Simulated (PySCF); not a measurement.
# C₃H₈BOP: core binding energies at several levels of theory, part 3 of 4

PySCF 2.14.0. Atoms count from 0.

**8. X-ray photoelectron lines: SCAN, X2C**

What the job is given:

```
{"job": {"kind": "xps", "basis": "pcX-1"}, "charge": 0, "multiplicity": 1}
O      1.497599    -0.977769     1.630991
B      0.882334    -0.470909     0.531170
P      1.898543    -0.100933    -1.091387
C     -0.663036    -0.330808     0.581108
C     -1.494090    -0.393232    -0.686675
C     -1.356256     0.900973     0.023176
H      2.454200    -1.045279     1.558111
H      1.252399     1.113778    -1.460317
H      3.011125     0.537146    -0.463374
H     -1.132849    -0.757582     1.474460
H     -0.967899    -0.530733    -1.636626
H     -2.450579    -0.919529    -0.632574
H     -2.214140     1.280198     0.584550
H     -0.736400     1.682913    -0.424591
```

With the program's defaults for keys left out, this is: delta-SCF UKS SCAN, pcX-1 on the ionised atom, pcseg-1 elsewhere, spin-free X2C.

Log:

```text
ground state, core basis on atom 0 (O), 138 functions
  cycle   1  E = -561.15194150  |g| = 7.83e-01
  cycle   2  E = -560.88396232  |g| = 1.41e+00
  cycle   3  E = -561.26493634  |g| = 2.02e-01
  cycle   4  E = -561.27407514  |g| = 5.96e-02
  cycle   5  E = -561.27494684  |g| = 1.65e-02
  cycle   6  E = -561.27501344  |g| = 4.64e-03
  cycle   7  E = -561.27501853  |g| = 1.77e-03
  cycle   8  E = -561.27502278  |g| = 4.70e-04
  E(ground) = -561.30557192 Eh
hole in O 1s of atom 0
  cycle   1  E = -540.65514945  |g| = 2.21e+00
  cycle   2  E = -538.43110814  |g| = 2.57e+00
  cycle   3  E = -541.09326449  |g| = 7.82e-01
  cycle   4  E = -541.36800341  |g| = 3.88e-01
  cycle   5  E = -541.44864008  |g| = 1.50e-01
  cycle   6  E = -541.46033626  |g| = 4.39e-02
  cycle   7  E = -541.46156175  |g| = 1.13e-02
  cycle   8  E = -541.46162827  |g| = 3.68e-03
  cycle   9  E = -541.46163687  |g| = 1.52e-03
  cycle  10  E = -541.46163729  |g| = 4.93e-04
  E(ion) = -541.49438979 Eh   <S^2> = 0.7610   hole on atom = 1.000   binding energy = 539.090 eV
ground state, core basis on atom 1 (B), 138 functions
  cycle   1  E = -561.27187707  |g| = 3.34e-02
  cycle   2  E = -561.27157748  |g| = 4.79e-02
  cycle   3  E = -561.27201512  |g| = 9.02e-03
  cycle   4  E = -561.27202639  |g| = 3.32e-03
  cycle   5  E = -561.27203066  |g| = 4.03e-04
  E(ground) = -561.30650320 Eh
hole in B 1s of atom 1
  cycle   1  E = -553.64264278  |g| = 1.18e+00
  cycle   2  E = -552.07701460  |g| = 1.90e+00
  cycle   3  E = -553.90266139  |g| = 4.75e-01
  cycle   4  E = -553.98801245  |g| = 3.69e-01
  cycle   5  E = -554.05395966  |g| = 1.32e-01
  cycle   6  E = -554.06040226  |g| = 3.41e-02
  cycle   7  E = -554.06087738  |g| = 1.77e-02
  cycle   8  E = -554.06105898  |g| = 7.19e-03
  cycle   9  E = -554.06109166  |g| = 2.53e-03
  cycle  10  E = -554.06109963  |g| = 1.22e-03
  cycle  11  E = -554.06110084  |g| = 6.73e-04
  cycle  12  E = -554.06110133  |g| = 2.08e-04
  E(ion) = -554.09605137 Eh   <S^2> = 0.7868   hole on atom = 1.000   binding energy = 196.206 eV
ground state, core basis on atom 2 (P), 150 functions
  cycle   1  E = -561.38875618  |g| = 2.13e-01
  cycle   2  E = -561.38865574  |g| = 3.75e-02
  cycle   3  E = -561.38824252  |g| = 5.67e-02
  cycle   4  E = -561.38907377  |g| = 7.44e-03
  cycle   5  E = -561.38908346  |g| = 3.47e-03
  cycle   6  E = -561.38908567  |g| = 6.82e-04
  cycle   7  E = -561.38908496  |g| = 9.33e-05
  E(ground) = -561.39200755 Eh
hole in P 1s of atom 2
  cycle   1  E = -481.24449132  |g| = 4.71e+00
  cycle   2  E = -479.96267452  |g| = 2.44e+00
  cycle   3  E = -477.56457680  |g| = 2.31e+00
  cycle   4  E = -482.36361372  |g| = 2.21e-01
  cycle   5  E = -482.36273532  |g| = 2.20e-01
  cycle   6  E = -482.38462757  |g| = 7.39e-02
  cycle   7  E = -482.38653511  |g| = 2.52e-02
  cycle   8  E = -482.38678189  |g| = 7.22e-03
  cycle   9  E = -482.38680895  |g| = 2.44e-03
  cycle  10  E = -482.38681205  |g| = 6.95e-04
  cycle  11  E = -482.38681247  |g| = 2.77e-04
  E(ion) = -482.39128919 Eh   <S^2> = 0.7519   hole on atom = 1.000   binding energy = 2149.719 eV
hole in P 2p of atom 2
  cycle   1  E = -555.97853699  |g| = 1.38e+00
  cycle   2  E = -555.87883925  |g| = 1.16e+00
  cycle   3  E = -556.30006221  |g| = 3.44e-01
  cycle   4  E = -556.35134094  |g| = 1.65e-01
  cycle   5  E = -556.35985131  |g| = 6.31e-02
  cycle   6  E = -556.36160818  |g| = 2.29e-02
  cycle   7  E = -556.36185565  |g| = 6.58e-03
  cycle   8  E = -556.36188056  |g| = 2.02e-03
  cycle   9  E = -556.36188361  |g| = 7.03e-04
  cycle  10  E = -556.36188287  |g| = 5.31e-04
  cycle  11  E = -556.36188421  |g| = 1.48e-04
  E(ion) = -556.37582509 Eh   <S^2> = 0.7534   hole on atom = 1.002   binding energy = 136.497 eV
  2p3/2 = 136.279 eV   2p1/2 = 137.168 eV
ground state, core basis on atom 3 (C), 138 functions
  cycle   1  E = -561.27272636  |g| = 5.50e-02
  cycle   2  E = -561.27212342  |g| = 6.83e-02
  cycle   3  E = -561.27354193  |g| = 1.07e-02
  cycle   4  E = -561.27356964  |g| = 3.95e-03
  cycle   5  E = -561.27357368  |g| = 1.34e-03
  cycle   6  E = -561.27357483  |g| = 3.83e-04
  E(ground) = -561.30721708 Eh
hole in C 1s of atom 3
  cycle   1  E = -550.04120667  |g| = 1.52e+00
  cycle   2  E = -549.15443622  |g| = 1.94e+00
  cycle   3  E = -550.53740226  |g| = 4.08e-01
  cycle   4  E = -550.59366367  |g| = 2.00e-01
  cycle   5  E = -550.61330152  |g| = 6.88e-02
  cycle   6  E = -550.61502974  |g| = 2.54e-02
  cycle   7  E = -550.61532528  |g| = 5.30e-03
  cycle   8  E = -550.61534484  |g| = 2.19e-03
  cycle   9  E = -550.61534924  |g| = 1.28e-03
  cycle  10  E = -550.61535092  |g| = 4.20e-04
  E(ion) = -550.64743890 Eh   <S^2> = 0.7689   hole on atom = 1.000   binding energy = 290.067 eV
ground state, core basis on atom 4 (C), 138 functions
  cycle   1  E = -561.27377861  |g| = 4.38e-02
  cycle   2  E = -561.27327558  |g| = 6.10e-02
  cycle   3  E = -561.27418967  |g| = 5.05e-03
  cycle   4  E = -561.27419514  |g| = 3.36e-03
  cycle   5  E = -561.27419626  |g| = 5.39e-04
  cycle   6  E = -561.27419673  |g| = 1.54e-04
  E(ground) = -561.30718148 Eh
hole in C 1s of atom 4
  cycle   1  E = -550.02423763  |g| = 1.51e+00
  cycle   2  E = -549.28776117  |g| = 1.85e+00
  cycle   3  E = -550.53910534  |g| = 3.59e-01
  cycle   4  E = -550.58182364  |g| = 1.64e-01
  cycle   5  E = -550.59029264  |g| = 8.31e-02
  cycle   6  E = -550.59301664  |g| = 1.43e-02
  cycle   7  E = -550.59312258  |g| = 5.67e-03
  cycle   8  E = -550.59314350  |g| = 2.46e-03
  cycle   9  E = -550.59314896  |g| = 1.38e-03
  cycle  10  E = -550.59315087  |g| = 6.17e-04
  cycle  11  E = -550.59314975  |g| = 1.91e-04
  E(ion) = -550.62497987 Eh   <S^2> = 0.7700   hole on atom = 1.000   binding energy = 290.678 eV
```

It took 44 s on 1 thread of Arm Neoverse V1, shared host; peak memory 0.55 GiB.

Binding energies by hole, beside the orbital energy of the ground state; the difference holds orbital relaxation and, for a density functional, its self-interaction error:

```csv
hole,stands for,environment,ΔSCF (eV; 2p as the shell's mean),−ε (eV),⟨S²⟩
O1s on O0,O0,"oxygen bonded to B, H",539.09,517.1,0.761
B1s on B1,B1,"boron bonded to C, O, P",196.21,180.7,0.787
P1s on P2,P2,"phosphorus bonded to B, 2 H",2149.72,2092.3,0.752
P2p on P2,P2,"phosphorus bonded to B, 2 H",136.58,125.4,0.753
C1s on C3,C3,three-membered-ring carbon,290.07,273.3,0.769
C1s on C4,"C4, C5",three-membered-ring carbon,290.68,273.8,0.770
```

Each hole run stands for the others of its class of like atoms.

With the spin-orbit splitting: P2 2p3/2 136.28, 2p1/2 137.17 eV. The table gives each 2p level as the mean over the whole 2p shell (two parts 2p3/2, one part 2p1/2), which differs a little from the single hole in the log.

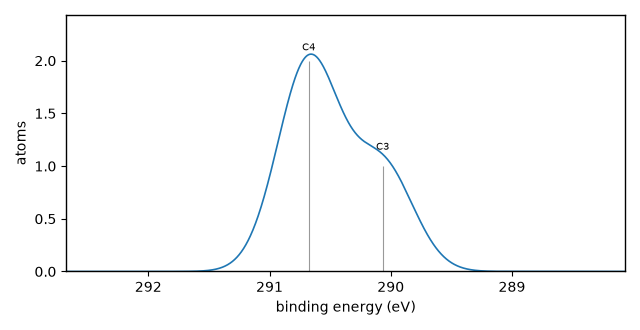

The C1s photoelectron lines, weighted by the number of atoms. Lines are broadened to a width of 0.60 eV (Gaussian).

**9. X-ray photoelectron lines: SCAN, X2C**

Same as in step 8 but for these lines:

```diff
@@ -1,2 +1,2 @@
-{"job": {"kind": "xps", "basis": "pcX-1"}, "charge": 0, "multiplicity": 1}
+{"job": {"kind": "xps", "basis": "def2-TZVP"}, "charge": 0, "multiplicity": 1}
 O      1.497599    -0.977769     1.630991
```

With the program's defaults for keys left out, this is: delta-SCF UKS SCAN, def2-TZVP on the ionised atom, pcseg-1 elsewhere, spin-free X2C.

Log:

```text
ground state, core basis on atom 0 (O), 145 functions
  cycle   1  E = -561.18768812  |g| = 8.01e-01
  cycle   2  E = -560.87718967  |g| = 1.48e+00
  cycle   3  E = -561.30699281  |g| = 2.10e-01
  cycle   4  E = -561.31698673  |g| = 6.37e-02
  cycle   5  E = -561.31799866  |g| = 1.68e-02
  cycle   6  E = -561.31807145  |g| = 4.24e-03
  cycle   7  E = -561.31807782  |g| = 1.56e-03
  cycle   8  E = -561.31807903  |g| = 4.59e-04
  E(ground) = -561.34898347 Eh
hole in O 1s of atom 0
  cycle   1  E = -540.69432874  |g| = 2.13e+00
  cycle   2  E = -538.49326169  |g| = 2.37e+00
  cycle   3  E = -541.05782681  |g| = 8.46e-01
  cycle   4  E = -541.41712963  |g| = 3.39e-01
  cycle   5  E = -541.47170366  |g| = 1.60e-01
  cycle   6  E = -541.48492737  |g| = 4.28e-02
  cycle   7  E = -541.48609028  |g| = 1.13e-02
  cycle   8  E = -541.48616281  |g| = 3.20e-03
  cycle   9  E = -541.48616667  |g| = 1.56e-03
  cycle  10  E = -541.48617048  |g| = 4.89e-04
  E(ion) = -541.51884369 Eh   <S^2> = 0.7608   hole on atom = 1.000   binding energy = 539.606 eV
ground state, core basis on atom 1 (B), 145 functions
  cycle   1  E = -561.28880360  |g| = 8.19e-02
  cycle   2  E = -561.28561774  |g| = 1.51e-01
  cycle   3  E = -561.29005633  |g| = 8.08e-03
  cycle   4  E = -561.29006915  |g| = 3.80e-03
  cycle   5  E = -561.29007326  |g| = 7.32e-04
  cycle   6  E = -561.29007371  |g| = 2.88e-04
  E(ground) = -561.32447840 Eh
hole in B 1s of atom 1
  cycle   1  E = -553.65991081  |g| = 1.16e+00
  cycle   2  E = -552.16032602  |g| = 1.78e+00
  cycle   3  E = -553.88256406  |g| = 5.13e-01
  cycle   4  E = -554.02009779  |g| = 3.06e-01
  cycle   5  E = -554.05841855  |g| = 1.51e-01
  cycle   6  E = -554.06718726  |g| = 3.30e-02
  cycle   7  E = -554.06771615  |g| = 1.38e-02
  cycle   8  E = -554.06782661  |g| = 5.92e-03
  cycle   9  E = -554.06785436  |g| = 2.45e-03
  cycle  10  E = -554.06786270  |g| = 1.30e-03
  cycle  11  E = -554.06786486  |g| = 6.24e-04
  cycle  12  E = -554.06786503  |g| = 2.00e-04
  E(ion) = -554.10329173 Eh   <S^2> = 0.7811   hole on atom = 1.000   binding energy = 196.498 eV
ground state, core basis on atom 2 (P), 147 functions
  cycle   1  E = -561.30945263  |g| = 3.57e-02
  cycle   2  E = -561.30918269  |g| = 4.46e-02
  cycle   3  E = -561.30988803  |g| = 6.32e-03
  cycle   4  E = -561.30989273  |g| = 2.91e-03
  cycle   5  E = -561.30989500  |g| = 3.33e-04
  E(ground) = -561.31435064 Eh
hole in P 1s of atom 2
  cycle   1  E = -481.14394617  |g| = 3.19e+00
  cycle   2  E = -479.37140319  |g| = 2.22e+00
  cycle   3  E = -477.76652908  |g| = 2.13e+00
  cycle   4  E = -482.12991790  |g| = 2.10e-01
  cycle   5  E = -482.13767196  |g| = 2.08e-01
  cycle   6  E = -482.15797780  |g| = 6.67e-02
  cycle   7  E = -482.15945277  |g| = 2.66e-02
  cycle   8  E = -482.15975115  |g| = 8.52e-03
  cycle   9  E = -482.15978938  |g| = 3.00e-03
  cycle  10  E = -482.15979483  |g| = 7.22e-04
  cycle  11  E = -482.15979600  |g| = 3.30e-04
  E(ion) = -482.16561283 Eh   <S^2> = 0.7518   hole on atom = 1.000   binding energy = 2153.747 eV
hole in P 2p of atom 2
  cycle   1  E = -555.89506947  |g| = 1.33e+00
  cycle   2  E = -553.98444158  |g| = 1.70e+00
  cycle   3  E = -555.84841249  |g| = 8.14e-01
  cycle   4  E = -556.25214713  |g| = 1.58e-01
  cycle   5  E = -556.26938774  |g| = 9.17e-02
  cycle   6  E = -556.27264454  |g| = 4.11e-02
  cycle   7  E = -556.27327691  |g| = 1.65e-02
  cycle   8  E = -556.27339677  |g| = 4.45e-03
  cycle   9  E = -556.27340684  |g| = 1.69e-03
  cycle  10  E = -556.27340805  |g| = 7.35e-04
  cycle  11  E = -556.27340902  |g| = 3.67e-04
  E(ion) = -556.29023577 Eh   <S^2> = 0.7534   hole on atom = 1.002   binding energy = 136.713 eV
  2p3/2 = 136.499 eV   2p1/2 = 137.374 eV
ground state, core basis on atom 3 (C), 145 functions
  cycle   1  E = -561.29289848  |g| = 3.80e-02
  cycle   2  E = -561.29251552  |g| = 4.98e-02
  cycle   3  E = -561.29336602  |g| = 8.62e-03
  cycle   4  E = -561.29338608  |g| = 2.61e-03
  cycle   5  E = -561.29338545  |g| = 9.05e-04
  cycle   6  E = -561.29338786  |g| = 3.86e-04
  E(ground) = -561.32764571 Eh
hole in C 1s of atom 3
  cycle   1  E = -550.06001734  |g| = 1.48e+00
  cycle   2  E = -549.18142267  |g| = 1.83e+00
  cycle   3  E = -550.51815405  |g| = 4.56e-01
  cycle   4  E = -550.59944758  |g| = 1.97e-01
  cycle   5  E = -550.61905861  |g| = 6.42e-02
  cycle   6  E = -550.62058683  |g| = 2.62e-02
  cycle   7  E = -550.62089632  |g| = 5.70e-03
  cycle   8  E = -550.62091934  |g| = 2.40e-03
  cycle   9  E = -550.62092496  |g| = 1.50e-03
  cycle  10  E = -550.62092610  |g| = 4.41e-04
  E(ion) = -550.65315970 Eh   <S^2> = 0.7683   hole on atom = 1.000   binding energy = 290.468 eV
ground state, core basis on atom 4 (C), 145 functions
  cycle   1  E = -561.29370024  |g| = 2.12e-02
  cycle   2  E = -561.29357393  |g| = 3.02e-02
  cycle   3  E = -561.29380515  |g| = 2.88e-03
  cycle   4  E = -561.29380889  |g| = 1.73e-03
  cycle   5  E = -561.29380670  |g| = 5.10e-04
  cycle   6  E = -561.29380945  |g| = 1.85e-04
  E(ground) = -561.32737130 Eh
hole in C 1s of atom 4
  cycle   1  E = -550.04309885  |g| = 1.48e+00
  cycle   2  E = -549.32667844  |g| = 1.73e+00
  cycle   3  E = -550.52413944  |g| = 4.06e-01
  cycle   4  E = -550.58709169  |g| = 1.65e-01
  cycle   5  E = -550.59631127  |g| = 7.71e-02
  cycle   6  E = -550.59868441  |g| = 1.64e-02
  cycle   7  E = -550.59882088  |g| = 6.12e-03
  cycle   8  E = -550.59884715  |g| = 2.84e-03
  cycle   9  E = -550.59885419  |g| = 1.54e-03
  cycle  10  E = -550.59885577  |g| = 6.41e-04
  cycle  11  E = -550.59885681  |g| = 2.47e-04
  E(ion) = -550.63079082 Eh   <S^2> = 0.7693   hole on atom = 1.000   binding energy = 291.069 eV
```

Run time: 49 s. Hardware: 1 thread of Arm Neoverse V1, shared host; peak memory 0.55 GiB.

The holes in one table. −ε is the ground-state orbital energy:

```csv
hole,stands for,environment,ΔSCF (eV; 2p as the shell's mean),−ε (eV),⟨S²⟩
O1s on O0,O0,"oxygen bonded to B, H",539.61,517.2,0.761
B1s on B1,B1,"boron bonded to C, O, P",196.50,180.7,0.781
P1s on P2,P2,"phosphorus bonded to B, 2 H",2153.75,2093.5,0.752
P2p on P2,P2,"phosphorus bonded to B, 2 H",136.79,125.5,0.753
C1s on C3,C3,three-membered-ring carbon,290.47,273.3,0.768
C1s on C4,"C4, C5",three-membered-ring carbon,291.07,273.8,0.769
```

Each hole run stands for the others of its class of like atoms.

With the spin-orbit splitting: P2 2p3/2 136.50, 2p1/2 137.37 eV. The table gives each 2p level as the mean over the whole 2p shell (two parts 2p3/2, one part 2p1/2), which differs a little from the single hole in the log.

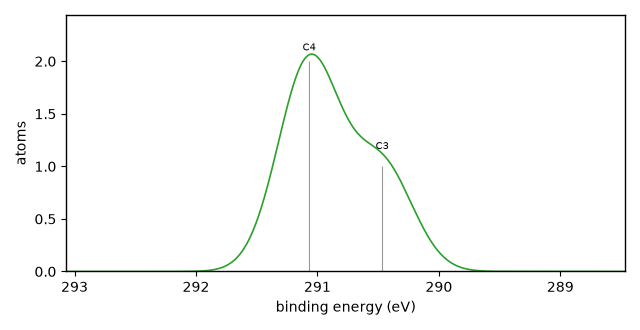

The C1s photoelectron lines, weighted by the number of atoms. Lines are broadened to a width of 0.60 eV (Gaussian).

(Continued in part 4 of 4.)
